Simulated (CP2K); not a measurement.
# AgSH (SMILES [SH][Ag]): levels of theory compared

Aim: a comparison of 3 runs (PM6, GFN0-xTB, GFN1-xTB) of AgSH. 

The results are computed with CP2K 2026.2.

3 further runs of the same task are left out: 3 set aside as unsound or not needed.

### Step 1. Starting point

AgSH has 3 atoms, charge 0, and is taken as a singlet. As SMILES, `[SH][Ag]`. Geometry: a GFN2-xTB relaxation, a rough one for these elements and not checked as a minimum.

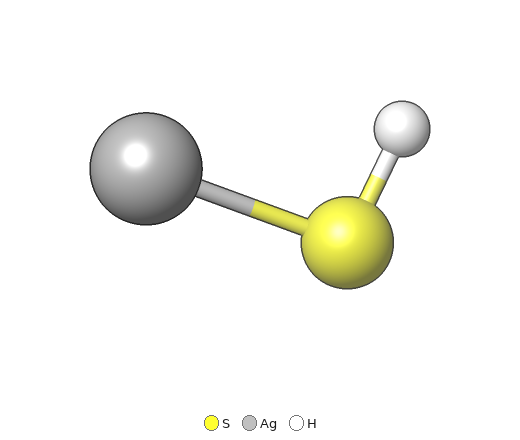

Viewed from a chosen angle; sulfur yellow, silver light grey, hydrogen white.

### Step 2. Energy and forces at PM6 (run 1)

The input, qs.inp:

```
&GLOBAL
  PROJECT qs
  RUN_TYPE ENERGY_FORCE
  PRINT_LEVEL MEDIUM
&END GLOBAL

&FORCE_EVAL
  METHOD Quickstep
  &DFT
    &QS
      METHOD PM6
      EPS_DEFAULT 1.0E-10
      &SE
        &COULOMB
          CUTOFF [angstrom] 50
          RC_RANGE [angstrom] 0
        &END COULOMB
        &EXCHANGE
          CUTOFF [angstrom] 50
          RC_RANGE [angstrom] 0
        &END EXCHANGE
      &END SE
    &END QS
    &POISSON
      PERIODIC NONE
      POISSON_SOLVER ANALYTIC
    &END POISSON
    &SCF
      SCF_GUESS ATOMIC
      EPS_SCF 1.0E-06
      MAX_SCF 40
      &OT
        MINIMIZER DIIS
        PRECONDITIONER FULL_SINGLE_INVERSE
      &END OT
      &OUTER_SCF
        EPS_SCF 1.0E-06
        MAX_SCF 5
      &END OUTER_SCF
    &END SCF
    ! extra output
    &PRINT
      &MOMENTS
        PERIODIC F
        REFERENCE COM
        MAX_MOMENT 1
      &END MOMENTS
      &MO_CUBES
        NLUMO 3
        NHOMO -1
        WRITE_CUBE F
      &END MO_CUBES
      &HIRSHFELD OFF
      &END HIRSHFELD
    &END PRINT
  &END DFT
  ! atoms, cell and kinds
  &SUBSYS
    &CELL
      ABC 12.4 11.2 11.3
      PERIODIC NONE
    &END CELL
    &COORD
      S     -0.449110    -0.641260    -0.326480
      Ag     1.433670     0.075270     0.797760
      H     -0.984560     0.565990    -0.471280
    &END COORD
    &TOPOLOGY
      &CENTER_COORDINATES
      &END CENTER_COORDINATES
    &END TOPOLOGY
  &END SUBSYS
  &PRINT
    &FORCES ON
    &END FORCES
  &END PRINT
&END FORCE_EVAL
```

On the command line:

```console
$ OMP_NUM_THREADS=1 cp2k.psmp -i qs.inp -o qs.out
```

The log of the run:

```text
CP2K| version string:                                       CP2K version 2026.2
[...]
 GLOBAL| Method name                                                        CP2K
[...]
 GLOBAL| Run type                                                   ENERGY_FORCE
[...]
                             - Atoms:                                          3
[...]
                             - Spherical basis functions:                     19
[...]
 Number of electrons:                                                         18
[...]
     1 OT DIIS     0.80E-01    0.0     0.22290026       -15.0956246032 -1.51E+01
[...]
     3 OT DIIS     0.80E-01    0.0     0.00000098       -15.8856615976 -8.45E-11
  *** SCF run converged in     3 steps ***
  Core-core repulsion energy [eV]:                            337.41301295674003
  Core Hamiltonian energy [eV]:                              -671.18634942580218
  Two-electron integral energy [eV]:                         -196.99499815691817
  Electronic energy [eV]:                                    -769.68384850426116
  Total energy [eV]:                                         -432.27083554752124
  Atomic reference energy [eV]:                               434.02478669833431
  Heat of formation [kcal/mol]:                                40.44707761275362
[...]
 SE_DIPOLE| Moment [Debye]         -3.14624139      -2.03487329      -1.98256908
 SE_DIPOLE| Derivative [a.u.]       0.00000000       0.00000000       0.00000000
 *** WARNING in qs_scf_post_se.F:140 :: Printing of MO cube files not ***
 *** implemented for Semi-Empirical method.                           ***
 ENERGY| Total FORCE_EVAL ( QS ) energy [hartree]            -15.885661597665168
[...]
```

It took 1.2 s on 1 thread of Intel Xeon Platinum 8488C (Sapphire Rapids), shared host; peak memory 0.19 GiB.

### Step 3. A single-point energy at GFN0-xTB (run 2)

The input, job.inp:

```
&GLOBAL
    PROJECT job
    RUN_TYPE ENERGY
    PRINT_LEVEL MEDIUM
&END

&FORCE_EVAL
    METHOD QUICKSTEP
    &DFT
        CHARGE 0
        MULTIPLICITY 1
        &QS
            METHOD XTB
            EPS_DEFAULT 1.0E-12
            &XTB
                GFN_TYPE 0
                CHECK_ATOMIC_CHARGES F
            &END
        &END
        &POISSON
            PERIODIC NONE
            POISSON_SOLVER ANALYTIC
        &END
        &SCF
            SCF_GUESS ATOMIC
            EPS_SCF 1.0E-06
            MAX_SCF 150
            ADDED_MOS 4
            &DIAGONALIZATION
                ALGORITHM STANDARD
            &END
            &MIXING
                METHOD DIRECT_P_MIXING
                ALPHA 0.4
            &END
            &SMEAR ON
                METHOD FERMI_DIRAC
                ELECTRONIC_TEMPERATURE [K] 300
            &END
        &END
        &PRINT
            &MOMENTS
                PERIODIC F
                REFERENCE COM
                MAX_MOMENT 1
            &END
            &MO ON
                ENERGIES T
                OCCUPATION_NUMBERS T
                NDIGITS 6
                &EACH
                    QS_SCF 0
                &END
                ADD_LAST NUMERIC
            &END
            &HIRSHFELD OFF
            &END
        &END
    &END
    &SUBSYS
        &CELL
            ABC [angstrom] 18.4 17.2 17.3
            PERIODIC NONE
        &END
        &COORD
            S     -0.449110    -0.641260    -0.326480
            Ag     1.433670     0.075270     0.797760
            H     -0.984560     0.565990    -0.471280
        &END
        &TOPOLOGY
            &CENTER_COORDINATES
            &END
        &END
    &END
&END
```

On the command line:

```console
$ OMP_NUM_THREADS=1 cp2k.psmp -i job.inp -o job.out
```

The log of the run:

```text
CP2K| version string:                                       CP2K version 2026.2
[...]
 GLOBAL| Method name                                                        CP2K
[...]
 GLOBAL| Run type                                                         ENERGY
[...]
                             - Atoms:                                          3
[...]
                             - Spherical basis functions:                     20
[...]
 Number of electrons:                                                         18
[...]
  Fermi energy:                                                -0.29645383831924
[...]
 TB_DIPOLE| Moment [Debye]          3.91274262       2.34836013       2.44289187
 TB_DIPOLE| Derivative [a.u.]       0.00000000       0.00000000       0.00000000
[...]
 ENERGY| Total FORCE_EVAL ( QS ) energy [hartree]             -8.156207197984967
[...]
```

Run time: 0.99 s. Hardware: 1 thread of Intel Xeon Platinum 8488C (Sapphire Rapids), shared host; peak memory 0.18 GiB.

### Step 4. The energy at GFN1-xTB (run 3)

The input, gas.inp:

```
&force_eval
    method QS
    &dft
        charge 0
        multiplicity 1
        &qs
            method XTB
            eps_default 1.0E-10
            &xtb
                gfn_type 1
                check_atomic_charges F
            &end xtb
        &end qs
        &poisson
            periodic NONE
            poisson_solver ANALYTIC
        &end poisson
        &scf
            scf_guess ATOMIC
            eps_scf 1.0E-06
            max_scf 100
            added_mos 8
            &diagonalization
                algorithm STANDARD
            &end diagonalization
            &mixing
                method BROYDEN_MIXING
                alpha 0.2
                nbuffer 8
            &end mixing
            &smear ON
                method FERMI_DIRAC
                electronic_temperature [K] 300
            &end smear
        &end scf
        &print
            &moments
                periodic F
                reference COM
                max_moment 1
            &end moments
            &mo ON
                energies T
                occupation_numbers T
                ndigits 6
                &each
                    qs_scf 0
                &end each
                add_last NUMERIC
            &end mo
            &hirshfeld OFF
            &end hirshfeld
        &end print
    &end dft
    &subsys
        &cell
            abc [angstrom] 18.4 17.2 17.3
            periodic NONE
        &end cell
        &coord
            UNIT bohr
            S     -0.8486949    -1.2118058    -0.6169578
            Ag     2.7092437     0.1422397     1.5075479
            H     -1.8605488     1.0695661    -0.8905901
        &end coord
        &topology
            &center_coordinates
            &end center_coordinates
        &end topology
    &end subsys
&end force_eval

&global
    project_name gas
    run_type ENERGY
    print_level MEDIUM
&end global
```

On the command line:

```console
$ OMP_NUM_THREADS=1 cp2k.psmp gas.inp > gas.out
```

The log of the run:

```text
CP2K| version string:                                       CP2K version 2026.2
[...]
 GLOBAL| Method name                                                        CP2K
[...]
 GLOBAL| Run type                                                         ENERGY
[...]
                             - Atoms:                                          3
[...]
                             - Spherical basis functions:                     20
[...]
 Number of electrons:                                                         18
[...]
     1 NoMix/Diag. 0.20E+00    0.0     1.73921016        -7.9303563101 -7.93E+00
[...]
    18 Broy./Diag. 0.20E+00    0.0     0.00000097        -8.0528674883  4.59E-06
  *** SCF run converged in    18 steps ***
[...]
  Fermi energy:                                                -0.31945414660113
[...]
 TB_DIPOLE| Moment [Debye]          1.88866657       1.43609355       1.21668224
 TB_DIPOLE| Derivative [a.u.]       0.00000000       0.00000000       0.00000000
[...]
 ENERGY| Total FORCE_EVAL ( QS ) energy [hartree]             -8.052867488258061
[...]
```

Run time: 1.1 s. Hardware: 1 thread of Intel Xeon Platinum 8488C (Sapphire Rapids), shared host; peak memory 0.19 GiB.

### Step 5. Overview of the runs

```
run     level      task  iteration cap  energy (Eh)  dipole moment (D)  wall time
  1       PM6  gradient             40   -15.885662               4.24      1.2 s
  2  GFN0-xTB    energy            150    -8.156207               5.18     0.99 s
  3  GFN1-xTB    energy            100    -8.052867               2.67      1.1 s
```

### Step 6. What came out

| quantity | value |
| --- | --- |
| run 3: total energy | -8.05287 Eh |
| run 3: dipole moment (from atomic charges alone) | 2.67 D |
| run 3: HOMO energy | -10.06 eV |
| run 3: LUMO energy | -7.80 eV |
| run 3: HOMO–LUMO gap | 2.26 eV |
| run 3: dispersion energy | -1.84 kJ/mol |

The dipole moment (its size) runs from 2.67 D (GFN1-xTB) to 5.18 D (GFN0-xTB). Some of these are taken from atomic charges alone. Force-field and semi-empirical energies have zeros of their own, so their totals don't compare. All runs together took 3.4 s, the longest 1.2 s.
